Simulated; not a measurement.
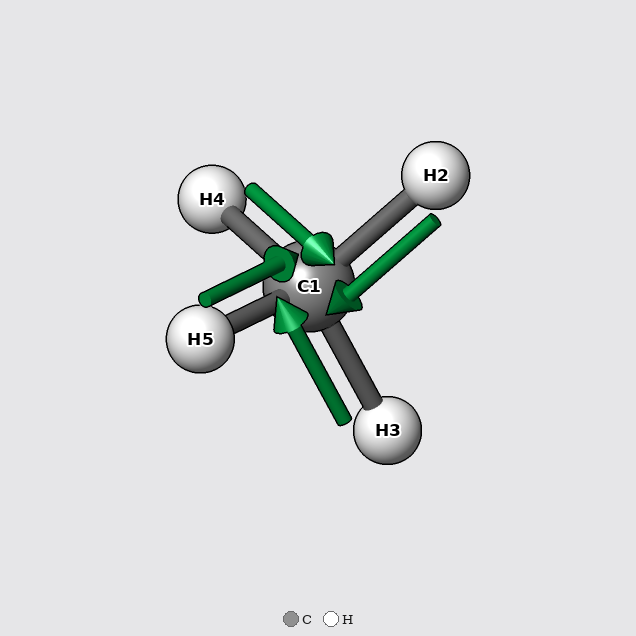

The arrows show one normal mode. Harmonic vibrations computed with RKS PBE0-D4/def2-TZVP at a stationary point of the same level.

Question: What kind of motion is it?

Answer: Mostly in-phase stretching of 4 C–H bonds.

Question: At what wavenumber does it lie?

Answer: 3047 cm⁻¹; it is mode 6 of 9 counted from the lowest.

Run time: the PBE0-D4/def2-TZVP vibrational analysis behind this (5 atoms in its input) took 2.2 s (wall time) on 4 threads (processor not recorded). The program was a development build.
